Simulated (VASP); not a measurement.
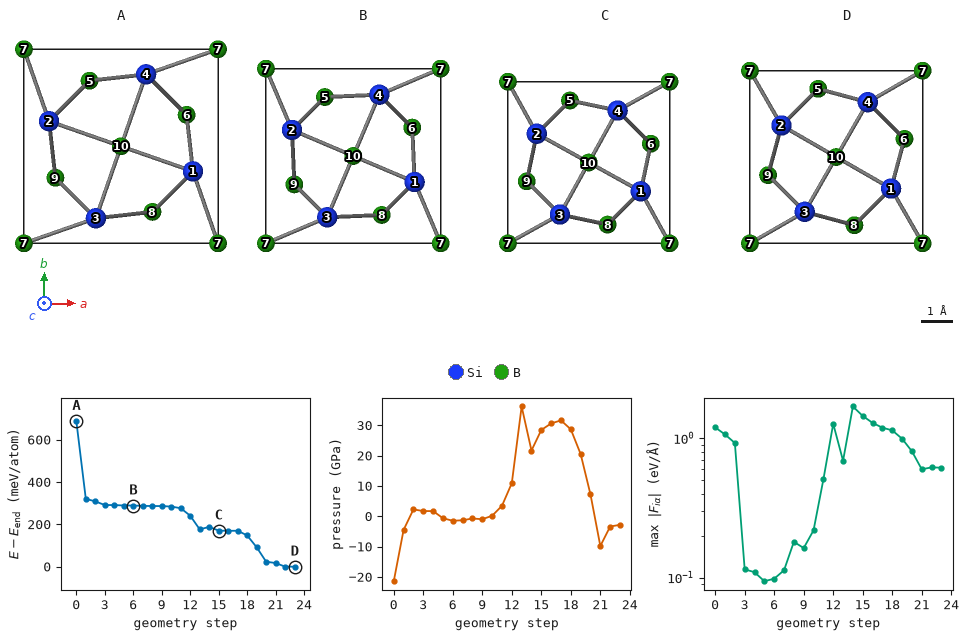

Frames of a relaxation of a crystal of Si₂B₃ (a generated structure, set up in P4/mbm), marked on the history of the run. A ball-and-stick model of the cell of the calculation, seen along the c axis.

The run lets cell and atoms move.

All numbers below come from Kohn-Sham DFT of a periodic cell, PBE, VASP PAW PBE potentials, recommended in VASP 6.6.1.

Input file:
```
SYSTEM = Si2B3
ALGO = Fast
EDIFF = 1E-4
EDIFFG = -0.08
ENCUT = 520
GGA = PE
IBRION = 2
ISIF = 3
ISMEAR = 0
LASPH = .True.
LCHARG = .False.
LREAL = Auto
LWAVE = .False.
NELM = 60
NSW = 24
PREC = Normal
SIGMA = 0.15
```

Command:
```bash
cat potpaw_PBE.64/Si/POTCAR potpaw_PBE.64/B/POTCAR > POTCAR
mpirun -np 1 vasp_std > vasp.out
```

Q: What happens along the run?

A: The relaxation stopped without meeting its thresholds, so the last structure isn't shown to be converged. Over 23 geometry steps the energy falls by 688 meV per atom. Largest force component: 1.2 eV/Å at the start, 0.61 eV/Å at the end. The pressure goes from −21.41 to −2.81 GPa. The largest moves relative to the cell, 0.46 Å, are those of B5, B6, B8 and B9. B8 goes along [−1 −1 0]. By element the largest moves are B 0.46 Å, Si 0.43 Å. Cell: a = b 6.434 → 5.723 Å (−11.0 %), c 3.259 → 3.063 Å (−6.0 %). Volume −25.6 %. Among the contacts that change: B5–B8 2.949 → 1.700 Å, Si1–Si3 3.572 → 2.964 Å, Si1–Si2 2.352 → 2.956 Å, Si1–B10 2.526 → 2.096 Å. New near contacts form, among them: B5–B8 (2.95 → 1.70 Å), B6–B9 (2.95 → 1.70 Å). The space group stays P4/mbm (No. 127). The volume changes by over a tenth within one run on a fixed set of plane waves, so the end point should be relaxed again from the new cell. From step 0 to 6: Si atoms move most (0.16 Å), volume −25.7 %, energy −399 meV per atom. From step 6 to 15: B atoms move most (0.35 Å), volume −15.6 %, energy −119 meV per atom. From step 15 to 23: B atoms move most (0.09 Å), volume +18.5 %, energy −170 meV per atom.

The PBE cell relaxation behind this (10 atoms in its input) lasted 1.9 min of wall time on one MPI rank of Intel Xeon Platinum 8488C (Sapphire Rapids). The host was shared with other jobs, which can slow a run.
